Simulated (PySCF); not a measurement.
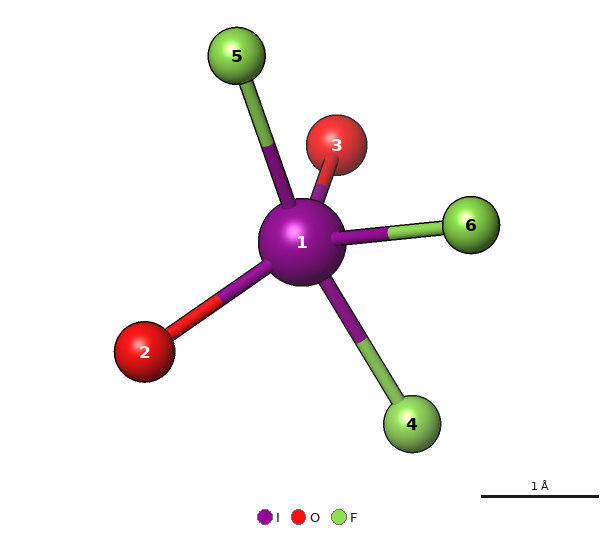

The geometry was computed by an optimisation with PBE0/def2-SVP with core potentials.

Give these bond angles: O2–I1–O3, O2–I1–F4, O2–I1–F6, F4–I1–F5, F4–I1–F6.

```csv
angle,degrees
O2–I1–O3,134.2
O2–I1–F4,92.9
O2–I1–F6,112.9
F4–I1–F5,165.0
F4–I1–F6,82.5
```

The run behind this (6 atoms in its input) took 45 s (wall time) on 4 threads (processor not recorded).
